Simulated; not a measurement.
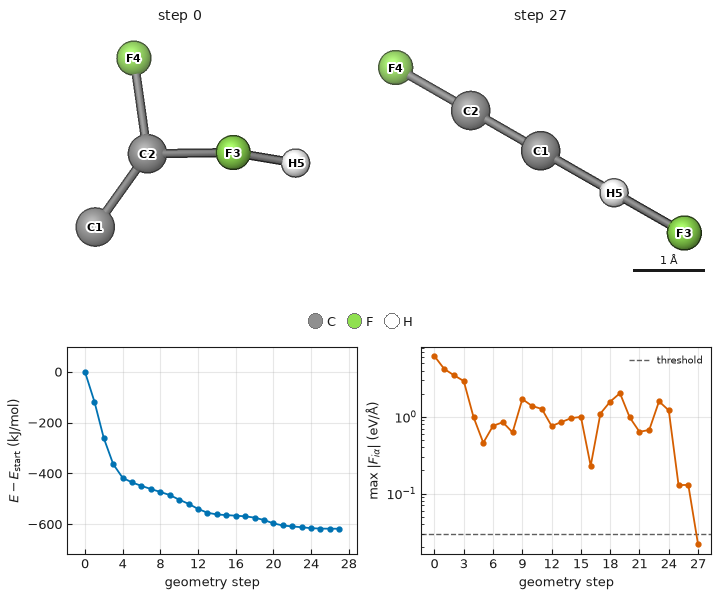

First and last geometry of a relaxation of C₂HF₂ (charge −1), with the history of the run. Style: ball-and-stick. Shown at a tilt.



Theory: RKS PBE-D4/def2-SVPD. Settings: force threshold 0.03 eV/Å; at most 250 steps.

Q: Read the history and describe the run.

A: It converged. The energy falls by 617.6 kJ/mol in 27 geometry steps. Largest force component: 6.2 eV/Å at the start, 0.022 eV/Å at the end. The largest move after the best rigid fit is that of F3, 1.78 Å. By element the largest moves are F 1.78 Å, C 1.67 Å, H 0.73 Å. Some distances before and after: C2–F3 1.371 → 3.776 Å, C1–H5 3.079 → 1.297 Å, F3–H5 0.910 → 1.241 Å, C2–F4 1.402 → 1.326 Å. New bonds form: C1–H5 (3.08 → 1.30 Å). Bonds break: C2–F3 (1.37 → 3.78 Å). Among the angles between lasting bonds that change: C1–C2–F4 131.4° → 179.9°.

Time and hardware: the run behind this (5 atoms in its input) took 16 s on 2 threads of Intel Xeon 6975P-C. The host was shared, so the time is rough. The program was a development build.
